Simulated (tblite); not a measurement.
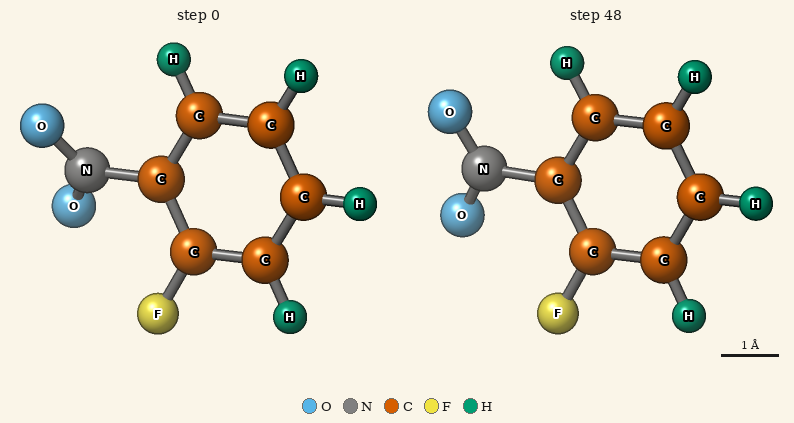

The structure of C6H4FNO2 before (left) and after (right) a relaxation, at one scale.

Style: ball-and-stick. Shown at a tilt.

All numbers below come from tblite, GFN2-xTB geometry optimisation, gas phase. 

What changed between the two?

Answer. The energy falls by 0.163 eV in 48 geometry steps. The atom that moves furthest after the best rigid fit is an O atom (0.38 Å). By element the largest moves are O 0.38 Å, H 0.10 Å, F 0.07 Å, C 0.06 Å, N 0.03 Å. Near-neighbour distances that change, for instance: N–O 1.257 → 1.207 Å, N–O 1.235 → 1.212 Å, C–H 1.095 → 1.079 Å, C–C 1.398 → 1.383 Å. Bond angles that change, for instance: N–C–C 119.1° → 122.3°, C–C–H 120.9° → 118.1°. Among other motions, torsion angles change about C–N by about 20°.

Time and hardware: the GFN2-xTB geometry optimisation behind this (14 atoms in its input) needed 0.21 s of wall time on one thread of Arm Neoverse V2, with a peak memory of 0.18 GiB. The host was shared with other jobs.
